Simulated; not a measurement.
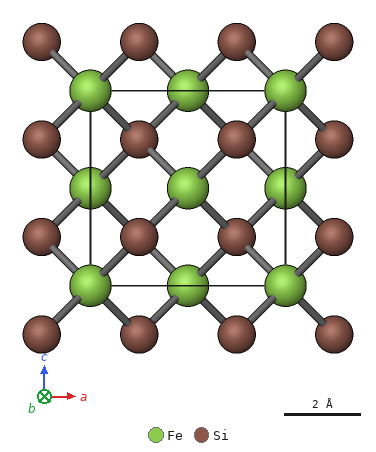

Crystalline FeSi (built on the zinc blende type), before the relaxation. Style: ball-and-stick. Shown: the conventional cell (4 times the calculation's cell), along the b axis. Lengths and directions refer to the drawn axes.

Case: no spin polarisation.

Method: DFT PBE, scalar-relativistic, plane waves, PAW.

Input
```yaml
crystal:
  lattice:
    - [0.0, 2.5876982554, 2.5876982554]
    - [2.5876982554, 0.0, 2.5876982554]
    - [2.5876982554, 2.5876982554, 0.0]
  atoms:
    - { symbol: Fe, position: [0.0, 0.0, 0.0] }
    - { symbol: Si, position: [0.25, 0.25, 0.25] }
basis:
  ecutwfc: 420
kpoints:
  mp_grid: { grid: [14, 14, 14] }
hamiltonian:
  xc: pbe
scf:
  occupations: { method: gaussian, width: 0.1 }
  lower_state_search: "off"
output:
  forces: true
  stress: true
  eigenvalues: true
relax:
  adjacent_minimum: "off"
  f_tol: 0.01
  max_steps: 60
  cell: { stress_tol: 0.05 }
```

Launched with:
```bash
dft run input.yaml --threads 1 --pin off --max-ram 2560MiB --backend cpu --events-out ev --progress --plain --runs-dir out
```

> Predict the outcome.

No atom moves by more than 0.005 Å relative to the cell. The drawn cell changes as follows: a = b = c 5.175 → 5.121 Å (−1.1 %); the volume changes by −3.1 %. Near-neighbour distances that change, for instance: Fe1–Si2 2.241 → 2.217 Å. The space group stays F-43m (No. 216). Over 3 accepted moves (4 points after the start) the energy falls by 5.4 meV per atom. All forces vanish by symmetry, so only the cell relaxes. Pressure: −3.12 GPa at the start and −0.01 GPa at the end. At 1 point the geometry stayed and the basis and grid were re-selected for the new cell (energy shift of 0.1 meV per atom at most each time).

Final geometry:

```
Fe Si
1.0
     0.00000    2.56045    2.56045
     2.56045    0.00000    2.56045
     2.56045    2.56045    0.00000
Fe Si
1 1
Direct
  0.00000 0.00000 0.00000
  0.25000 0.25000 0.25000
```

The end point in the same view:

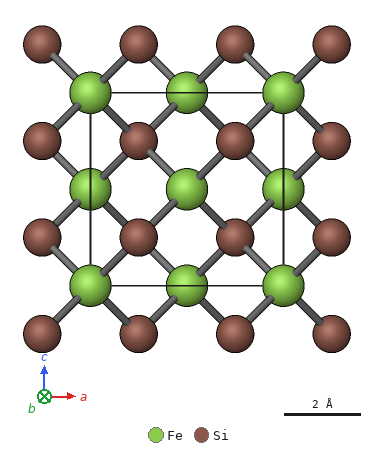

Cost: the PBE cell relaxation behind this (2 atoms in its input) needed 77 s of wall time on one thread of Intel Xeon at 2.5 GHz (Skylake/Cascade Lake), with a peak memory of 0.39 GiB. The host was shared, so the time is rough. The program was a development build.
